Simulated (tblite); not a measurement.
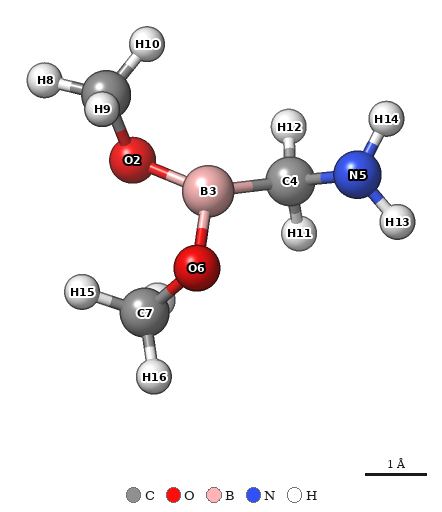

This is the input geometry for a relaxation of C$_{3}$H$_{10}$BNO$_{2}$. Style: ball-and-stick. Shown at a tilt.

Method: GFN2-xTB geometry optimisation, gas phase (tblite).

```xyz
17

C    -0.9403    2.1077    0.4662
O    -0.8405    1.0373   -0.4055
B     0.0244   -0.0092    0.2120
C     1.4542   -0.3029   -0.4179
N     2.3807   -0.7619    0.6039
O    -0.7364   -1.1875    0.6678
C    -1.6966   -1.4159   -0.3061
H    -1.7347    2.7815    0.0846
H    -1.2496    1.7851    1.4734
H     0.0328    2.6347    0.4651
H     1.3594   -1.0643   -1.2282
H     1.8657    0.6142   -0.8681
H     2.6997   -1.7349    0.4750
H     3.1872   -0.0960    0.7276
H    -2.5513   -0.7156   -0.1259
H    -1.9950   -2.4765   -0.2469
H    -1.2667   -1.1836   -1.2880
```

> What does the optimiser find from here?

After 130 geometry steps the energy has fallen by 2.176 eV. The atom that moves furthest after the best rigid fit is H13 (1.62 Å). By element the largest moves are H 1.62 Å, O 1.36 Å, N 0.96 Å, C 0.60 Å, B 0.58 Å. Among the contacts that change: O2–B3 1.491 → 1.356 Å, B3–O6 1.475 → 1.351 Å, N5–H14 1.053 → 1.016 Å, C7–H15 1.120 → 1.090 Å. Among the angles between lasting bonds that change: B3–O6–C7 105.8° → 123.2°, C1–O2–B3 108.9° → 123.3°, O2–B3–O6 112.9° → 119.4°. Among other motions, groups turn about C1–O2 by about 105°, O6–C7 by about 70°, C4–N5 by about 65°.

Step by step:

```json
{"step": "0", "E − E(0), eV": "0.0000"}
{"step": "1", "E − E(0), eV": "-0.4058"}
{"step": "2", "E − E(0), eV": "-0.5353"}
{"step": "3", "E − E(0), eV": "-0.5879"}
{"step": "4", "E − E(0), eV": "-0.6509"}
{"step": "5", "E − E(0), eV": "-0.6727"}
{"step": "6", "E − E(0), eV": "-0.7545"}
{"step": "7", "E − E(0), eV": "-0.8064"}
{"step": "8", "E − E(0), eV": "-0.8789"}
{"step": "9", "E − E(0), eV": "-0.9462"}
{"step": "10", "E − E(0), eV": "-1.0328"}
{"step": "16", "E − E(0), eV": "-1.3492"}
{"step": "23", "E − E(0), eV": "-1.6815"}
{"step": "29", "E − E(0), eV": "-1.9314"}
{"step": "35", "E − E(0), eV": "-2.0179"}
{"step": "42", "E − E(0), eV": "-2.0668"}
{"step": "48", "E − E(0), eV": "-2.0967"}
{"step": "54", "E − E(0), eV": "-2.1042"}
{"step": "61", "E − E(0), eV": "-2.1071"}
{"step": "67", "E − E(0), eV": "-2.1094"}
{"step": "73", "E − E(0), eV": "-2.1115"}
{"step": "79", "E − E(0), eV": "-2.1122"}
{"step": "86", "E − E(0), eV": "-2.1150"}
{"step": "92", "E − E(0), eV": "-2.1172"}
{"step": "98", "E − E(0), eV": "-2.1334"}
{"step": "105", "E − E(0), eV": "-2.1644"}
{"step": "111", "E − E(0), eV": "-2.1732"}
{"step": "117", "E − E(0), eV": "-2.1740"}
{"step": "124", "E − E(0), eV": "-2.1751"}
{"step": "130", "E − E(0), eV": "-2.1756"}
```

The structure at the end:

```xyz
17

C    -0.4220    1.9404    0.7129
O    -0.9106    0.6908    0.2788
B    -0.1268   -0.2592   -0.2876
C     1.4597   -0.1037   -0.5411
N     2.1854    0.1699    0.7096
O    -0.6783   -1.4319   -0.6681
C    -2.0536   -1.7207   -0.5289
H    -0.4028    2.6402   -0.1270
H    -1.1085    2.3131    1.4745
H     0.5839    1.8440    1.1242
H     1.8372   -1.0005   -1.0535
H     1.6505    0.7451   -1.2058
H     2.0089   -0.5790    1.3715
H     3.1857    0.1821    0.5314
H    -2.5387   -1.0128    0.1435
H    -2.1477   -2.7341   -0.1344
H    -2.5293   -1.6713   -1.5112
```

After the run, drawn alike:

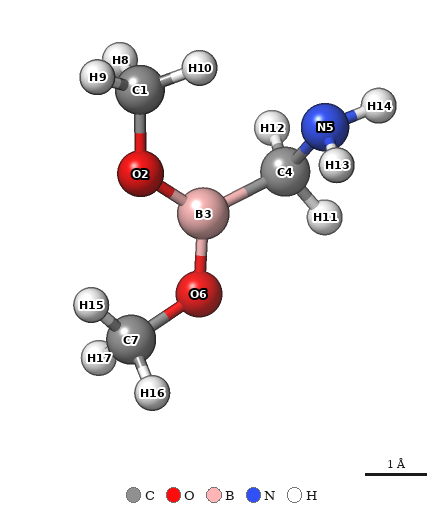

Timing: the GFN2-xTB geometry optimisation behind this (17 atoms in its input) took 0.72 s of wall time on one thread of Arm Neoverse V1, with a peak memory of 0.18 GiB. The host was shared, so the time is rough.
